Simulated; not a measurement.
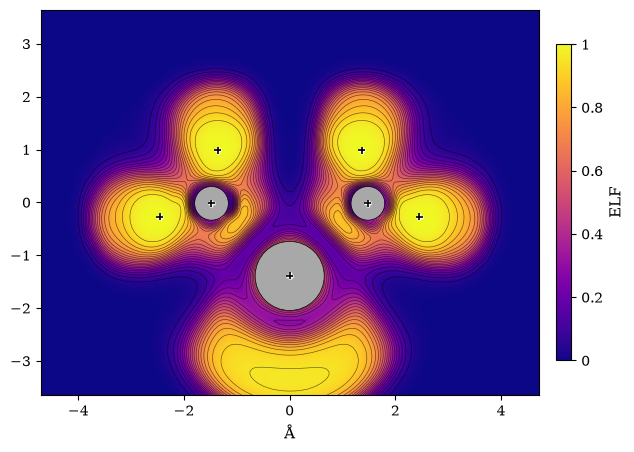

The electron localisation function on a plane through atoms (crosses mark nuclei in the plane; grey discs cover the cores).

The calculation used an electronic-structure code, RKS PBE0-D4/def2-TZVP.

Candidates:
A. H4N2Sn
B. Al4H4Te4
C. C2H12CuNSSi2

Which candidate gave the map?

Candidate A: H4N2Sn on the molecular plane, which holds Sn, N and H. Sn–N (2.02 Å): the ELF peaks at about 0.90 in the valence shell of N, 0.6 Å from its nucleus, and drops to about 0.15 between the two atoms. N–H (1.01 Å): the ELF climbs to about 1 towards the hydrogen, as it does in any bond to H (an ordinary covalent bond to hydrogen).

Timing: 3 timed runs behind this (PBE0-D4/def2-TZVP single point) needed 1.3 to 41 s of wall time each, on 4 threads of Arm Neoverse V1 or Arm Neoverse V2. Shared hosts; development build.
